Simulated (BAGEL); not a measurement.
# HF/6-31G(d) (density fitting with qzvpp-jkfit, spherical functions) run of CH4AlNO (SMILES N[C](=O)[AlH2])

Aim: the vertical singlet–triplet gap of CH4AlNO at HF/6-31G* (density fitting with qzvpp-jkfit, spherical functions), from 2 runs. 

The results are computed with BAGEL 1.2.2.

1 further run of the same task is left out (set aside as unsound or not needed).

## (1) The system as given

The species is CH4AlNO (8 atoms), meant as a singlet with charge 0. SMILES: `N[C](=O)[AlH2]`. The shape is that of a PBE0-D4/def2-TZVP optimisation. This is one conformer, not always the lowest.

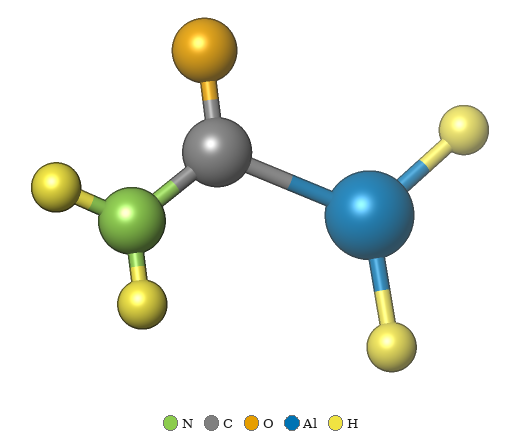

Viewed from a chosen angle; nitrogen green, carbon grey, oxygen amber, aluminium blue, hydrogen yellow.

## (2) The energy at HF/6-31G(d) (density fitting with qzvpp-jkfit, spherical functions)

job.json

```json
{ "bagel": [

{
  "title": "molecule",
  "basis": "6-31gs.json",
  "df_basis": "qzvpp-jkfit",
  "angstrom": true,
  "geometry": [
    { "atom": "N", "xyz": [       0.485000,       0.783600,       1.120300 ] },
    { "atom": "C", "xyz": [      -0.361200,       0.556400,       0.082300 ] },
    { "atom": "O", "xyz": [      -1.264800,       1.333400,      -0.188100 ] },
    { "atom": "Al", "xyz": [      -0.166600,      -1.082600,      -1.070200 ] },
    { "atom": "H", "xyz": [       1.228100,       0.145700,       1.341300 ] },
    { "atom": "H", "xyz": [       0.368500,       1.613300,       1.684600 ] },
    { "atom": "H", "xyz": [      -1.194900,      -1.277800,      -2.250500 ] },
    { "atom": "H", "xyz": [       0.998000,      -2.129000,      -0.775700 ] }
  ]
},

{
  "title": "hf"
},

{
  "title": "print",
  "file": "orbitals.molden",
  "orbitals": true
}

]}
```

The basis set 6-31G* is read from a file made from the Basis Set Exchange's data (not shown).

On the command line:

```console
$ BAGEL_NUM_THREADS=1 BAGEL job.json > job.out
```

The log of the run:

```text
* using 1 threads per process

  ===============================================================
  ===============================================================

  *** Geometry ***

  { "atom" : "N", "xyz" : [      0.916517,      1.480789,      2.117060 ] },
  { "atom" : "C", "xyz" : [     -0.682569,      1.051444,      0.155524 ] },
  { "atom" : "O", "xyz" : [     -2.390126,      2.519761,     -0.355457 ] },
  { "atom" : "Al", "xyz" : [     -0.314828,     -2.045818,     -2.022385 ] },
  { "atom" : "H", "xyz" : [      2.320773,      0.275333,      2.534690 ] },
  { "atom" : "H", "xyz" : [      0.696364,      3.048695,      3.183433 ] },
  { "atom" : "H", "xyz" : [     -2.258034,     -2.414692,     -4.252829 ] },
  { "atom" : "H", "xyz" : [      1.885947,     -4.023227,     -1.465861 ] },

  Number of auxiliary basis functions:      429

  Since a DF basis is specified, we compute 2- and 3-index integrals:
    o Being stored without compression. Storage requirement is 0.016 GB

  Number of basis functions:       68
  Number of electrons      :       38

    * METHOD: MOLECULE                             0.18

  *** RHF ***

  === Nuclear Repulsion ===
   140.2311292414

      * DIIS with orbital gradients will be used.

  === RHF iteration (6-31gs.json) ===
      0       -411.16775278          0.02353552           0.03
      1       -411.30286397          0.01668730           0.03
      2       -411.38811740          0.00263335           0.03
      3       -411.39092299          0.00123923           0.03
      4       -411.39157249          0.00024001           0.03
      5       -411.39164493          0.00013013           0.03
      6       -411.39166207          0.00005943           0.03
      7       -411.39166680          0.00001291           0.03
      8       -411.39166692          0.00000325           0.03
      9       -411.39166693          0.00000147           0.03
     10       -411.39166693          0.00000044           0.03
     11       -411.39166693          0.00000012           0.03
     12       -411.39166693          0.00000005           0.03
     13       -411.39166693          0.00000002           0.03
     14       -411.39166693          0.00000001           0.03
    * SCF iteration converged.

    * Permanent dipole moment:
           (   -1.155141,     0.710191,    -0.577637) a.u.

    * METHOD: HF                                   0.64

    * METHOD: PRINT                                0.01

  ===============================================================
```

It took 0.95 s on 1 thread of Arm Neoverse V1, shared host.

## (3) The triplet

input.json

```json
{ "bagel" : [

{
  "title" : "molecule",
  "basis" : "6-31gs.json",
  "df_basis" : "qzvpp-jkfit",
  "angstrom" : "true",
  "geometry" : [
    { "atom" : "N", "xyz" : [       0.485000,       0.783600,       1.120300 ] },
    { "atom" : "C", "xyz" : [      -0.361200,       0.556400,       0.082300 ] },
    { "atom" : "O", "xyz" : [      -1.264800,       1.333400,      -0.188100 ] },
    { "atom" : "Al", "xyz" : [      -0.166600,      -1.082600,      -1.070200 ] },
    { "atom" : "H", "xyz" : [       1.228100,       0.145700,       1.341300 ] },
    { "atom" : "H", "xyz" : [       0.368500,       1.613300,       1.684600 ] },
    { "atom" : "H", "xyz" : [      -1.194900,      -1.277800,      -2.250500 ] },
    { "atom" : "H", "xyz" : [       0.998000,      -2.129000,      -0.775700 ] }
  ]
},

{ "title" : "uhf", "charge" : 0, "nopen" : 2 },

{ "title" : "print", "file" : "orbitals.molden", "orbitals" : "true" }

]}
```

The basis set 6-31G* is read from a file made from the Basis Set Exchange's data (not shown).

On the command line:

```console
$ BAGEL_NUM_THREADS=1 BAGEL input.json > input.out
```

The log of the run:

```text
* using 1 threads per process

  ===============================================================
  ===============================================================

  *** Geometry ***

  { "atom" : "N", "xyz" : [      0.916517,      1.480789,      2.117060 ] },
  { "atom" : "C", "xyz" : [     -0.682569,      1.051444,      0.155524 ] },
  { "atom" : "O", "xyz" : [     -2.390126,      2.519761,     -0.355457 ] },
  { "atom" : "Al", "xyz" : [     -0.314828,     -2.045818,     -2.022385 ] },
  { "atom" : "H", "xyz" : [      2.320773,      0.275333,      2.534690 ] },
  { "atom" : "H", "xyz" : [      0.696364,      3.048695,      3.183433 ] },
  { "atom" : "H", "xyz" : [     -2.258034,     -2.414692,     -4.252829 ] },
  { "atom" : "H", "xyz" : [      1.885947,     -4.023227,     -1.465861 ] },

  Number of auxiliary basis functions:      429

  Since a DF basis is specified, we compute 2- and 3-index integrals:
    o Being stored without compression. Storage requirement is 0.016 GB

  Number of basis functions:       68
  Number of electrons      :       38

    * METHOD: MOLECULE                             0.17

  *** Open-shell HF ***

  === Nuclear Repulsion ===
   140.2311292414

      * DIIS with orbital gradients will be used.

  === UHF iteration (6-31gs.json) ===
      0       -411.01857649          0.04427576           0.07
      1       -411.15046320          0.03672518           0.07
      2       -411.20895241          0.02771129           0.07
      3       -411.28115226          0.00386937           0.07
      4       -411.28716205          0.00281516           0.07
      5       -411.29287343          0.00218585           0.07
      6       -411.29884833          0.00090360           0.07
      7       -411.29960088          0.00042043           0.07
      8       -411.29972996          0.00024453           0.07
      9       -411.29977909          0.00015418           0.07
     10       -411.29980016          0.00011145           0.07
     11       -411.29980963          0.00004740           0.07
     12       -411.29981244          0.00002344           0.07
     13       -411.29981301          0.00001146           0.07
     14       -411.29981318          0.00000799           0.07
     15       -411.29981325          0.00000501           0.07
     16       -411.29981331          0.00000294           0.07
     17       -411.29981332          0.00000191           0.07
     18       -411.29981333          0.00000089           0.07
     19       -411.29981333          0.00000052           0.07
     20       -411.29981333          0.00000027           0.07
     21       -411.29981333          0.00000016           0.07
     22       -411.29981333          0.00000007           0.07
     23       -411.29981333          0.00000004           0.07
     24       -411.29981333          0.00000003           0.07
     25       -411.29981333          0.00000002           0.07
     26       -411.29981333          0.00000002           0.07
     27       -411.29981333          0.00000001           0.07
     28       -411.29981333          0.00000001           0.07
    * SCF iteration converged.

    * S^2 (UHF) is 2.0235

    * Permanent dipole moment:
           (   -0.631927,    -0.990107,    -1.448104) a.u.

    * METHOD: UHF                                  2.13

    * METHOD: PRINT                                0.01

  ===============================================================
```

Wall time 2.4 s (1 thread of Arm Neoverse V1, shared host).

## (4) What came out

Level: HF/6-31G* (density fitting with qzvpp-jkfit, spherical functions).

```
                                        quantity          value
                           singlet: total energy  -411.39167 Eh
                          singlet: dipole moment         3.75 D
                            singlet: HOMO energy      -10.03 eV
                            singlet: LUMO energy        0.74 eV
                          singlet: HOMO–LUMO gap       10.77 eV
                           triplet: total energy  -411.29981 Eh
                          triplet: dipole moment         4.74 D
                                   triplet: ⟨S²⟩          2.023
vertical energy of the triplet above the singlet       2.499 eV
```

In words: At this shape the triplet lies 2.50 eV (241 kJ/mol) above the singlet.
